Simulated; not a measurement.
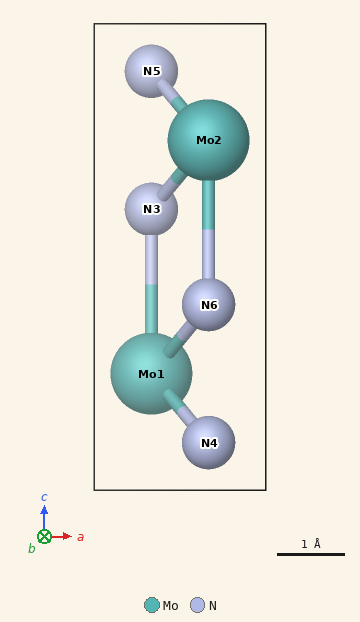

The structure as given in the input (ball-and-stick view of the cell of the calculation, along the b axis; atoms are numbered from 1 in the order of the input).

## Run report: MoN₂, geometry relaxation (part 1 of 2)

The run: geometry relaxation of MoN₂ (P6₃/mmc, 6 atoms in the cell). Method and program: DFT PBEsol, scalar-relativistic, plane waves, PAW, no spin polarisation.

The structure was built on a prototype by a generator; it need not be a known phase. Figures and captions count atoms from 1; the log counts them from 0 in places.

The input
```yaml
crystal:
  lattice:
    - [3.0010428881, 0.0, 0.0]
    - [-1.500521444, 2.5989793789, 0.0]
    - [0.0, 0.0, 7.0685206082]
  atoms:
    - { symbol: Mo, position: [0.3333333333, 0.6666666667, 0.25] }
    - { symbol: Mo, position: [0.6666666667, 0.3333333333, 0.75] }
    - { symbol: "N", position: [0.3333333333, 0.6666666667, 0.6020569049] }
    - { symbol: "N", position: [0.6666666667, 0.3333333333, 0.1020569049] }
    - { symbol: "N", position: [0.3333333333, 0.6666666667, 0.8979430951] }
    - { symbol: "N", position: [0.6666666667, 0.3333333333, 0.3979430951] }
basis:
  ecutwfc: 420
kpoints:
  mp_grid: { grid: [15, 15, 6] }
hamiltonian:
  xc: pbesol
scf:
  occupations: { method: fermi_dirac, width: 0.1 }
output:
  forces: true
  stress: true
  eigenvalues: true
relax:
  adjacent_minimum: "off"
  f_tol: 0.002
  max_steps: 60
  cell: { stress_tol: 0.02, p_target: 20.4 }
```

Run on 2 threads of Arm Neoverse V1, 24 GiB of memory available, shared host.

Command:
```bash
dft run input.yaml --threads 2 --pin off --max-ram 5120MiB --backend cpu --events-out ev --progress --plain --runs-dir out
```

The program's output
```
Engine: dft, aarch64-unknown-linux-gnu
Pseudopotentials: kind: paw
Pseudopotential: Mo, paw, valence charge 14, recommended cutoff 420 eV (normal), Mo.paw
Pseudopotential: N, paw, valence charge 5, recommended cutoff 420 eV (normal), N.paw
Functional definition: PBEsol
  exchange = pbesol_x
  correlation = pbesol_c
Crystal: 6 atoms, lattice volume = 55.132 Å³
Basis set: ecut = 420 eV, 1043 PW (Γ), exchange–correlation on 48×48×96 points (8 copies of the dense FFT grid, shifted against one another)
Bands: 30, of which v1, the nominal top of the filled ones, is band 24 counted from 1 (23 counted from 0)
Symmetry: 24 space group operations
Space group: P63/mmc (ITA 194), of the structure as read, at distance tolerance 3.8e-5 Å
k-points: 108 of 1350
Non-local potential: Mo, projectors of the file, l = 0: 3, l = 1: 2, l = 2: 2, l = 3: 1
Non-local potential: N, projectors of the file, l = 0: 2, l = 1: 2, l = 2: 1
PAW form: soft (Blöchl's): semilocal exchange-correlation on the pseudo side does not see the compensation charge
PAW frozen core: Mo, regenerated for the run's functional, and the local potential with it (the file was generated under x = pbe(κ = 0.804, μ = 0.2195149727645171), c = pbe(β = 0.06672455060314922))
PAW frozen core: N, regenerated for the run's functional, and the local potential with it (the file was generated under x = pbe(κ = 0.804, μ = 0.2195149727645171), c = pbe(β = 0.06672455060314922))
PAW one-centre angular grid: Mo, 590 points (default); XC on 64 Gauss nodes
PAW one-centre angular grid: N, 110 points (default); XC on 64 Gauss nodes
Initial density: superposition of atomic densities (neutral atoms: chi_scale 0, normalization atom), corrected by the library's trained network
Initial wavefunctions: pseudopotential atomic-orbital guess
Functional: x = pbesol(κ = 0.804, μ = 0.12345679012345678), c = pbesol(β = 0.046)
SCF iter   1: F=—  HF=-11307.298077 eV  |F-HF|=—  |Δ(HF+E_count)|=         —  Δρ=2.84e-2  dr2=6.18e-1  ethr=1.77e-3  ⟨swp⟩=5.6  Hψ=13506  notcnv=0
preconditioner: auto → Kerker (q_TF=auto, 2.666 Å⁻¹)  [metal: Δε(μ)=0.007 eV  Ē_g=9.355 eV  σ=0.100 eV  W_gap=0.02  n_scr=22 (ndim 8)  ℏωp=28.3 eV  f_vac=0.000  D(μ)=1.43/eV (n_scr^D=4)]
SCF iter   2: F=—  HF=-11307.220299 eV  |F-HF|=—  |Δ(HF+E_count)|=   7.78e-2  Δρ=1.24e-2  dr2=1.28e-1  ethr=1.29e-3  ⟨swp⟩=1.7  Hψ=4324  notcnv=0
SCF iter   3: F=—  HF=-11307.198272 eV  |F-HF|=—  |Δ(HF+E_count)|=   2.20e-2  Δρ=2.55e-3  dr2=4.90e-3  ethr=2.66e-4  ⟨swp⟩=2.0  Hψ=4172  notcnv=0
SCF iter   4: F=—  HF=-11307.196741 eV  |F-HF|=—  |Δ(HF+E_count)|=   1.53e-3  Δρ=4.73e-4  dr2=1.18e-4  ethr=1.02e-5  ⟨swp⟩=2.0  Hψ=4500  notcnv=0
SCF iter   5: F=—  HF=-11307.196733 eV  |F-HF|=—  |Δ(HF+E_count)|=   7.56e-6  Δρ=1.16e-4  dr2=5.91e-6  ethr=2.45e-7  ⟨swp⟩=2.5  Hψ=5512  notcnv=0
SCF iter   6: F=—  HF=-11307.196759 eV  |F-HF|=—  |Δ(HF+E_count)|=   2.53e-5  Δρ=2.55e-5  dr2=3.52e-7  ethr=1.23e-8  ⟨swp⟩=2.3  Hψ=5234  notcnv=0
SCF iter   7: F=-11307.196759 eV  HF=-11307.196759 eV  |F-HF|=1.32e-8  |Δ(HF+E_count)|=   2.31e-7  Δρ=7.42e-6  dr2=3.69e-8  ethr=2.08e-10  ⟨swp⟩=5.1  Hψ=12638  notcnv=0
SCF 1 converged in 7 iterations: F = -11307.196759 eV  dr2 = 3.69e-8
  greatest PAW one-centre occupation: 0.999 electrons in one spin orbital (limit 2), on the Mo atom at site 1 (counted from 0), in its partial waves of l = 0
relax step   1: F+E_penalty+E_count = -11307.19675902 eV  Δ(F+E_penalty+E_count) = +0.000e0 eV  max|allowed force component| = 6.741e-2 eV/Å  Δτ_max = 0.0000 Å  P = +20.457 GPa  Ω = 55.132 Å³  (7 SCF iters, dr2 threshold 1.00e-7 eV, accepted)
Crystal: 6 atoms, lattice volume = 55.068 Å³
Initial density: handed on by an earlier stage of this run
Initial wavefunctions: those handed on with the density
iter 1 solved again at ethr=2.55e-6 eV; its pass at ethr=3.10e-3 eV (dr2=1.22e-3 eV) is discarded
SCF iter   1: F=—  HF=-11307.191663 eV  |F-HF|=—  |Δ(HF+E_count)|=         —  Δρ=1.21e-3  dr2=1.09e-3  ethr=2.55e-6  ⟨swp⟩=2.4  Hψ=17684  notcnv=0
preconditioner: auto → Kerker (q_TF=auto, 2.667 Å⁻¹)  [metal: Δε(μ)=0.033 eV  Ē_g=9.457 eV  σ=0.100 eV  W_gap=0.08  n_scr=22 (ndim 8)  ℏωp=28.3 eV  f_vac=0.001  D(μ)=1.29/eV (n_scr^D=4)]
SCF iter   2: F=—  HF=-11307.191496 eV  |F-HF|=—  |Δ(HF+E_count)|=   1.67e-4  Δρ=5.35e-4  dr2=2.35e-4  ethr=2.27e-6  ⟨swp⟩=1.2  Hψ=3283  notcnv=0
SCF iter   3: F=—  HF=-11307.191457 eV  |F-HF|=—  |Δ(HF+E_count)|=   3.91e-5  Δρ=1.49e-4  dr2=2.21e-5  ethr=4.89e-7  ⟨swp⟩=2.2  Hψ=4062  notcnv=0
SCF iter   4: F=—  HF=-11307.191451 eV  |F-HF|=—  |Δ(HF+E_count)|=   5.65e-6  Δρ=4.34e-5  dr2=7.44e-7  ethr=4.60e-8  ⟨swp⟩=2.0  Hψ=4366  notcnv=0
iter 5 did not close the SCF: its close was put off for the readings that it lacked (scf_convergence_deferred on its scf_iter line)
SCF iter   5: F=-11307.191451 eV  HF=-11307.191451 eV  |F-HF|=1.70e-8  |Δ(HF+E_count)|=   1.85e-7  Δρ=1.04e-5  dr2=4.72e-8  ethr=1.55e-9  ⟨swp⟩=2.0  Hψ=4949  notcnv=0
SCF iter   6: F=-11307.191451 eV  HF=-11307.191451 eV  |F-HF|=3.11e-10  |Δ(HF+E_count)|=   2.42e-9  Δρ=1.67e-6  dr2=1.78e-9  ethr=9.84e-11  ⟨swp⟩=2.2  Hψ=9885  notcnv=0
SCF 2 converged in 6 iterations: F = -11307.191451 eV  dr2 = 1.78e-9
relax step   2: F+E_penalty+E_count = -11307.19145106 eV  Δ(F+E_penalty+E_count) = +5.308e-3 eV  max|allowed force component| = 4.751e-2 eV/Å  Δτ_max = 0.0026 Å  P = +20.429 GPa  Ω = 55.068 Å³  energy of the carried Pulay correction = +2.617e-4 eV  (6 SCF iters, dr2 threshold 6.00e-7 eV, accepted)
Crystal: 6 atoms, lattice volume = 54.908 Å³
Basis set: ecut = 420 eV, 1055 PW (Γ), exchange–correlation on 48×48×96 points (8 copies of the dense FFT grid, shifted against one another)
iter 1 solved again at ethr=8.81e-6 eV; its pass at ethr=3.10e-3 eV (dr2=4.23e-3 eV) is discarded
SCF iter   1: F=—  HF=-11307.174751 eV  |F-HF|=—  |Δ(HF+E_count)|=         —  Δρ=2.47e-3  dr2=4.35e-3  ethr=8.81e-6  ⟨swp⟩=1.9  Hψ=18651  notcnv=0
preconditioner: auto → Kerker (q_TF=auto, 2.668 Å⁻¹)  [metal: Δε(μ)=0.008 eV  Ē_g=9.478 eV  σ=0.100 eV  W_gap=0.02  n_scr=22 (ndim 8)  ℏωp=28.3 eV  f_vac=0.001  D(μ)=1.29/eV (n_scr^D=4)]
SCF iter   2: F=—  HF=-11307.174095 eV  |F-HF|=—  |Δ(HF+E_count)|=   6.56e-4  Δρ=1.13e-3  dr2=1.01e-3  ethr=8.81e-6  ⟨swp⟩=1.2  Hψ=3279  notcnv=0
SCF iter   3: F=—  HF=-11307.173849 eV  |F-HF|=—  |Δ(HF+E_count)|=   2.47e-4  Δρ=2.36e-4  dr2=4.30e-5  ethr=2.10e-6  ⟨swp⟩=2.4  Hψ=4239  notcnv=0
SCF iter   4: F=—  HF=-11307.173866 eV  |F-HF|=—  |Δ(HF+E_count)|=   1.72e-5  Δρ=5.80e-5  dr2=1.39e-6  ethr=8.96e-8  ⟨swp⟩=2.0  Hψ=4379  notcnv=0
iter 5 did not close the SCF: its close was put off for the readings that it lacked (scf_convergence_deferred on its scf_iter line)
SCF iter   5: F=-11307.173866 eV  HF=-11307.173866 eV  |F-HF|=2.42e-9  |Δ(HF+E_count)|=   2.02e-7  Δρ=1.18e-5  dr2=5.86e-8  ethr=2.90e-9  ⟨swp⟩=2.2  Hψ=4926  notcnv=0
SCF iter   6: F=-11307.173866 eV  HF=-11307.173866 eV  |F-HF|=7.84e-10  |Δ(HF+E_count)|=   9.02e-9  Δρ=1.90e-6  dr2=1.64e-9  ethr=1.22e-10  ⟨swp⟩=2.4  Hψ=10376  notcnv=0
SCF 3 converged in 6 iterations: F = -11307.173866 eV  dr2 = 1.64e-9
relax step   3: F+E_penalty+E_count = -11307.17386577 eV  Δ(F+E_penalty+E_count) = +1.759e-2 eV  max|allowed force component| = 5.521e-3 eV/Å  Δτ_max = 0.0056 Å  P = +20.587 GPa  Ω = 54.908 Å³  energy of the carried Pulay correction = +9.114e-4 eV  (6 SCF iters, dr2 threshold 6.00e-7 eV, accepted)
Crystal: 6 atoms, lattice volume = 54.950 Å³
iter 1 solved again at ethr=2.99e-7 eV; its pass at ethr=3.10e-3 eV (dr2=1.44e-4 eV) is discarded
SCF iter   1: F=—  HF=-11307.178798 eV  |F-HF|=—  |Δ(HF+E_count)|=         —  Δρ=5.06e-4  dr2=1.29e-4  ethr=2.99e-7  ⟨swp⟩=2.0  Hψ=16932  notcnv=0
preconditioner: auto → Kerker (q_TF=auto, 2.667 Å⁻¹)  [metal: Δε(μ)=0.022 eV  Ē_g=9.460 eV  σ=0.100 eV  W_gap=0.05  n_scr=22 (ndim 8)  ℏωp=28.3 eV  f_vac=0.001  D(μ)=1.31/eV (n_scr^D=4)]
SCF iter   2: F=—  HF=-11307.178775 eV  |F-HF|=—  |Δ(HF+E_count)|=   2.27e-5  Δρ=2.12e-4  dr2=2.17e-5  ethr=2.68e-7  ⟨swp⟩=2.1  Hψ=4407  notcnv=0
SCF iter   3: F=—  HF=-11307.178801 eV  |F-HF|=—  |Δ(HF+E_count)|=   2.61e-5  Δρ=3.91e-5  dr2=7.54e-7  ethr=4.52e-8  ⟨swp⟩=2.0  Hψ=4198  notcnv=0
iter 4 did not close the SCF: its close was put off for the readings that it lacked (scf_convergence_deferred on its scf_iter line)
SCF iter   4: F=-11307.178801 eV  HF=-11307.178801 eV  |F-HF|=4.75e-9  |Δ(HF+E_count)|=   1.92e-7  Δρ=8.37e-6  dr2=3.09e-8  ethr=1.57e-9  ⟨swp⟩=2.2  Hψ=4647  notcnv=0
iter 5 did not close the SCF: its close was put off for the readings that it lacked (scf_convergence_deferred on its scf_iter line)
SCF iter   5: F=-11307.178801 eV  HF=-11307.178801 eV  |F-HF|=1.86e-10  |Δ(HF+E_count)|=  1.27e-10  Δρ=1.73e-6  dr2=1.31e-9  ethr=6.43e-11  ⟨swp⟩=2.3  Hψ=4974  notcnv=0
SCF iter   6: F=-11307.178801 eV  HF=-11307.178801 eV  |F-HF|=3.64e-12  |Δ(HF+E_count)|=  4.29e-10  Δρ=4.16e-7  dr2=1.21e-10  ethr=2.74e-12  ⟨swp⟩=1.3  Hψ=8743  notcnv=0
SCF 4 converged in 6 iterations: F = -11307.178801 eV  dr2 = 1.21e-10
relax step   4: F+E_penalty+E_count = -11307.17880093 eV  Δ(F+E_penalty+E_count) = -4.935e-3 eV  max|allowed force component| = 4.838e-2 eV/Å  Δτ_max = 0.0016 Å  P = +20.080 GPa  Ω = 54.950 Å³  energy of the carried Pulay correction = +7.420e-4 eV  (6 SCF iters, dr2 threshold 1.10e-7 eV, rejected (line search))
Crystal: 6 atoms, lattice volume = 54.945 Å³
iter 1 solved again at ethr=1.50e-7 eV; its pass at ethr=3.10e-3 eV (dr2=7.22e-5 eV) is discarded
SCF iter   1: F=—  HF=-11307.178418 eV  |F-HF|=—  |Δ(HF+E_count)|=         —  Δρ=3.84e-4  dr2=6.57e-5  ethr=1.50e-7  ⟨swp⟩=2.0  Hψ=17264  notcnv=0
preconditioner: auto → Kerker (q_TF=auto, 2.668 Å⁻¹)  [metal: Δε(μ)=0.015 eV  Ē_g=9.468 eV  σ=0.100 eV  W_gap=0.04  n_scr=22 (ndim 8)  ℏωp=28.3 eV  f_vac=0.001  D(μ)=1.31/eV (n_scr^D=4)]
SCF iter   2: F=—  HF=-11307.178437 eV  |F-HF|=—  |Δ(HF+E_count)|=   1.96e-5  Δρ=1.75e-4  dr2=1.29e-5  ethr=1.37e-7  ⟨swp⟩=2.1  Hψ=4374  notcnv=0
SCF iter   3: F=—  HF=-11307.178434 eV  |F-HF|=—  |Δ(HF+E_count)|=   3.62e-6  Δρ=3.34e-5  dr2=6.87e-7  ethr=2.69e-8  ⟨swp⟩=2.2  Hψ=4256  notcnv=0
SCF iter   4: F=—  HF=-11307.178434 eV  |F-HF|=—  |Δ(HF+E_count)|=   1.59e-7  Δρ=7.89e-6  dr2=2.62e-8  ethr=1.43e-9  ⟨swp⟩=2.3  Hψ=4722  notcnv=0
SCF iter   5: F=—  HF=-11307.178434 eV  |F-HF|=—  |Δ(HF+E_count)|=   4.27e-9  Δρ=1.22e-6  dr2=6.05e-10  ethr=5.46e-11  ⟨swp⟩=2.4  Hψ=5113  notcnv=0
SCF iter   6: F=—  HF=-11307.178434 eV  |F-HF|=—  |Δ(HF+E_count)|=  9.46e-11  Δρ=1.85e-7  dr2=1.04e-11  ethr=1.26e-12  ⟨swp⟩=2.1  Hψ=4774  notcnv=0
SCF iter   7: F=-11307.178434 eV  HF=-11307.178434 eV  |F-HF|=0.00e0  |Δ(HF+E_count)|=  3.64e-12  Δρ=2.58e-8  dr2=2.64e-13  ethr=1.00e-12  ⟨swp⟩=5.1  Hψ=13197  notcnv=0
SCF 5 converged in 7 iterations: F = -11307.178434 eV  dr2 = 2.64e-13
relax step   5: F+E_penalty+E_count = -11307.17843362 eV  Δ(F+E_penalty+E_count) = -4.568e-3 eV  max|allowed force component| = 2.643e-3 eV/Å  Δτ_max = 0.0001 Å  P = +20.320 GPa  Ω = 54.945 Å³  energy of the carried Pulay correction = +7.606e-4 eV  (7 SCF iters, accepted)
Crystal: 6 atoms, lattice volume = 54.931 Å³
iter 1 solved again at ethr=1.09e-8 eV; its pass at ethr=3.10e-3 eV (dr2=5.22e-6 eV) is discarded
SCF iter   1: F=—  HF=-11307.176606 eV  |F-HF|=—  |Δ(HF+E_count)|=         —  Δρ=8.64e-5  dr2=4.53e-6  ethr=1.09e-8  ⟨swp⟩=2.0  Hψ=16917  notcnv=0
preconditioner: auto → Kerker (q_TF=auto, 2.668 Å⁻¹)  [metal: Δε(μ)=0.014 eV  Ē_g=9.469 eV  σ=0.100 eV  W_gap=0.04  n_scr=22 (ndim 8)  ℏωp=28.3 eV  f_vac=0.001  D(μ)=1.31/eV (n_scr^D=4)]
SCF iter   2: F=—  HF=-11307.176636 eV  |F-HF|=—  |Δ(HF+E_count)|=   3.03e-5  Δρ=3.63e-5  dr2=7.60e-7  ethr=9.43e-9  ⟨swp⟩=1.5  Hψ=3353  notcnv=0
SCF iter   3: F=—  HF=-11307.176636 eV  |F-HF|=—  |Δ(HF+E_count)|=   1.39e-7  Δρ=7.23e-6  dr2=2.50e-8  ethr=1.58e-9  ⟨swp⟩=2.0  Hψ=3682  notcnv=0
iter 4 did not close the SCF: its close was put off for the readings that it lacked (scf_convergence_deferred on its scf_iter line)
SCF iter   4: F=-11307.176636 eV  HF=-11307.176636 eV  |F-HF|=1.76e-10  |Δ(HF+E_count)|=   1.35e-9  Δρ=1.58e-6  dr2=1.17e-9  ethr=5.22e-11  ⟨swp⟩=2.1  Hψ=3993  notcnv=0
iter 5 did not close the SCF: its close was put off for the readings that it lacked (scf_convergence_deferred on its scf_iter line)
SCF iter   5: F=-11307.176636 eV  HF=-11307.176636 eV  |F-HF|=3.27e-11  |Δ(HF+E_count)|=  2.35e-10  Δρ=3.65e-7  dr2=9.27e-11  ethr=2.45e-12  ⟨swp⟩=2.0  Hψ=4469  notcnv=0
SCF iter   6: F=-11307.176636 eV  HF=-11307.176636 eV  |F-HF|=3.64e-12  |Δ(HF+E_count)|=  4.73e-11  Δρ=7.14e-8  dr2=4.41e-12  ethr=1.00e-12  ⟨swp⟩=1.8  Hψ=7342  notcnv=0
SCF 6 converged in 6 iterations: F = -11307.176636 eV  dr2 = 4.41e-12
relax step   6: F+E_penalty+E_count = -11307.17663621 eV  Δ(F+E_penalty+E_count) = +1.797e-3 eV  max|allowed force component| = 8.633e-4 eV/Å  Δτ_max = 0.0002 Å  P = +20.396 GPa  Ω = 54.931 Å³  energy of the carried Pulay correction = +8.203e-4 eV  (6 SCF iters, dr2 threshold 1.90e-8 eV, accepted)
Initial wavefunctions: pseudopotential atomic-orbital guess (no wavefunctions were taken with the density)
iter 1 solved again at ethr=1.16e-7 eV; its pass at ethr=3.10e-3 eV (dr2=5.59e-5 eV) is discarded
SCF iter   1: F=—  HF=-11307.176120 eV  |F-HF|=—  |Δ(HF+E_count)|=         —  Δρ=9.11e-5  dr2=3.02e-7  ethr=1.16e-7  ⟨swp⟩=3.4  Hψ=22091  notcnv=0
preconditioner: auto → Kerker (q_TF=auto, 2.668 Å⁻¹)  [metal: Δε(μ)=0.015 eV  Ē_g=9.469 eV  σ=0.100 eV  W_gap=0.04  n_scr=22 (ndim 8)  ℏωp=28.3 eV  f_vac=0.001  D(μ)=1.31/eV (n_scr^D=4)]
SCF iter   2: F=—  HF=-11307.176155 eV  |F-HF|=—  |Δ(HF+E_count)|=   3.56e-5  Δρ=4.77e-5  dr2=8.14e-8  ethr=6.29e-10  ⟨swp⟩=2.1  Hψ=4913  notcnv=0
SCF iter   3: F=—  HF=-11307.176157 eV  |F-HF|=—  |Δ(HF+E_count)|=   1.26e-6  Δρ=1.47e-6  dr2=3.27e-10  ethr=1.70e-10  ⟨swp⟩=2.0  Hψ=4934  notcnv=0
SCF iter   4: F=—  HF=-11307.176157 eV  |F-HF|=—  |Δ(HF+E_count)|=  2.02e-10  Δρ=2.66e-7  dr2=1.82e-11  ethr=1.00e-12  ⟨swp⟩=2.3  Hψ=5238  notcnv=0
iter 5 did not close the SCF: its close was put off for the readings that it lacked (scf_convergence_deferred on its scf_iter line)
SCF iter   5: F=-11307.176157 eV  HF=-11307.176157 eV  |F-HF|=1.82e-12  |Δ(HF+E_count)|=  1.09e-11  Δρ=4.94e-8  dr2=1.04e-12  ethr=1.00e-12  ⟨swp⟩=1.0  Hψ=3240  notcnv=0
iter 6 did not close the SCF: its close was put off for the readings that it lacked (scf_convergence_deferred on its scf_iter line)
SCF iter   6: F=-11307.176157 eV  HF=-11307.176157 eV  |F-HF|=0.00e0  |Δ(HF+E_count)|=  3.64e-12  Δρ=1.45e-8  dr2=1.85e-13  ethr=1.00e-12  ⟨swp⟩=1.0  Hψ=3240  notcnv=0
iter 7 did not close the SCF: its close was put off for the readings that it lacked (scf_convergence_deferred on its scf_iter line)
SCF iter   7: F=-11307.176157 eV  HF=-11307.176157 eV  |F-HF|=0.00e0  |Δ(HF+E_count)|=    0.00e0  Δρ=5.48e-9  dr2=1.32e-14  ethr=1.00e-12  ⟨swp⟩=1.0  Hψ=3240  notcnv=0
iter 8 did not close the SCF: its close was put off for the readings that it lacked (scf_convergence_deferred on its scf_iter line)
SCF iter   8: F=-11307.176157 eV  HF=-11307.176157 eV  |F-HF|=0.00e0  |Δ(HF+E_count)|=  3.64e-12  Δρ=1.21e-9  dr2=8.64e-16  ethr=1.00e-12  ⟨swp⟩=1.0  Hψ=3240  notcnv=0
SCF iter   9: F=-11307.176157 eV  HF=-11307.176157 eV  |F-HF|=3.64e-12  |Δ(HF+E_count)|=  3.64e-12  Δρ=4.03e-10  dr2=7.41e-17  ethr=1.00e-12  ⟨swp⟩=1.9  Hψ=7862  notcnv=0
SCF 7 converged in 9 iterations: F = -11307.176157 eV  dr2 = 7.41e-17
relax step   7: F+E_penalty+E_count = -11307.17615652 eV  Δ(F+E_penalty+E_count) = +4.797e-4 eV  max|allowed force component| = 7.993e-4 eV/Å  Δτ_max = 0.0000 Å  P = +20.375 GPa  Ω = 54.931 Å³  stress off target by 1.37e-1 GPa  SCF on the basis re-selected at this cell (its energy is not comparable with the rows above)  (9 SCF iters)
basis re-selected at this cell: Δ(F+E_penalty+E_count) = +4.797e-4 eV, ΔP = -0.021 GPa vs the last step (what re-selecting the basis moved, of the pressure what is left beyond the Pulay correction that the steps carried, after the strain that the cell walked since its last selection, with what the two solves' SCF thresholds leave and, on support functions, any second-order correction that the steps lacked; it is no measure of the basis error at this ecutwfc). This SCF's stress stands 1.37e-1 GPa from its target on what of the cell is left free (relax.cell.stress_tol is 2.00e-2 GPa) and its largest allowed force component is 7.99e-4 eV/Å (relax.f_tol is 2.00e-3 eV/Å): not within both, so this SCF does not close the relaxation
Crystal: 6 atoms, lattice volume = 54.914 Å³
iter 1 solved again at ethr=1.44e-7 eV; its pass at ethr=3.10e-3 eV (dr2=6.90e-5 eV) is discarded
```

Timing: the PBEsol cell relaxation behind this (6 atoms in its input) took 50 s of wall time on 2 threads of Arm Neoverse V1. The machine was shared, so the time is rough. The program was a development build.
